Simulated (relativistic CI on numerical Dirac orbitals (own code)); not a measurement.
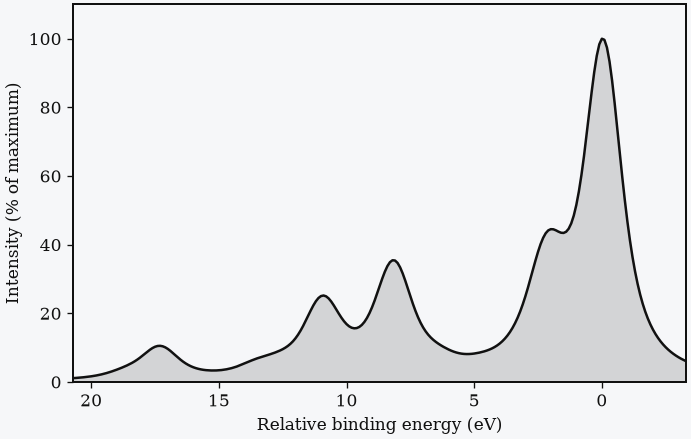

3s photoemission of nominal Ni²⁺ (d⁸) with U_dd = 7.5, U_pd = 9, 10Dq = −0.2 (ligand 0), V(eg) = 1.9, V(t2g) = −3.23 eV, final-state hopping scaled by 1. Charge-transfer multiplet model of a cubic metal–ligand cluster, up to 2 ligand holes (L), atomic integrals computed for Dirac–Coulomb–Breit ions and scaled by 0.8, 300 K, Voigt broadening (Lorentzian 1.4 eV, Gaussian 0.8 eV). Energies are counted from the highest peak in the lower part of the range.

> Estimate the charge-transfer energy Δ and the make-up of the ground state.

Δ = 3.5 eV, below U_dd, on the charge-transfer side of the Zaanen–Sawatzky–Allen scheme. The ground state is 68 % d⁸, 31 % d⁹L and 2 % d¹⁰L², with 8.34 d electrons and S = 1.00. The main maxima lie at 0.0 eV (100), 2.0 eV (45), 8.2 eV (35), 10.9 eV (25) and 17.3 eV (11), heights in % of the largest.

Note: exchange splitting of an s hole is too large without intra-shell correlation.
